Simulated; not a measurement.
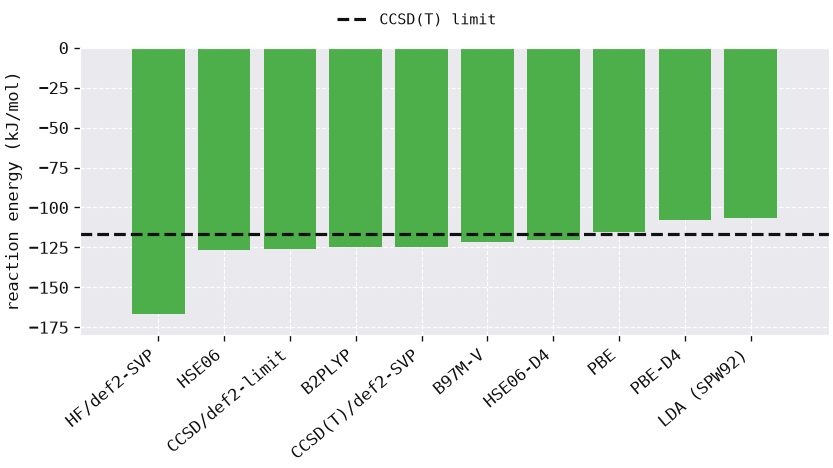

Electronic reaction energy of CBr₂Cl₂ (ClC(Cl)(Br)Br) + H₂ ([H][H]) → CHBr₂Cl (ClC(Br)Br) + HCl (Cl) (SMILES in brackets) at several levels (functionals in def2-TZVPP unless a basis is named), isolated molecules at PBE0-D4 triple-zeta geometries, minima by their frequencies, no zero-point or thermal terms. The line is frozen-core CCSD(T) at the basis limit (MP2 extrapolated from triple and quadruple zeta, plus CCSD(T) less MP2 in a smaller set). B2PLYP holds a correlation term that converges slowly with the basis, so part of the distance to the limit is basis error. No dispersion term is added to HSE06, B2PLYP and PBE. The distance of HF/def2-SVP and CCSD(T)/def2-SVP to the limit includes basis error. The limit lies 7.6 kJ/mol from CCSD(T)/def2-TZVPP, so the line itself is uncertain by a part of that.

**What range do the values span, the line included?**

From −166.8 kJ/mol (HF/def2-SVP) to −106.8 kJ/mol (LDA (SPW92)).

**Give the values.**

```
           level  kJ/mol  less CCSD(T) limit
     HF/def2-SVP  −166.8               −50.2
           HSE06  −126.4                −9.8
 CCSD/def2-limit  −126.0                −9.4
          B2PLYP  −124.7                −8.1
CCSD(T)/def2-SVP  −124.5                −7.9
          B97M-V  −121.5                −4.9
        HSE06-D4  −120.1                −3.5
             PBE  −115.4                 1.2
          PBE-D4  −107.7                 8.9
     LDA (SPW92)  −106.8                 9.8
   CCSD(T) limit  −116.6                 0.0
```

Note: no scalar relativity up to krypton; outer-core shells are correlated without core-valence functions, which makes the correlated values less sure.
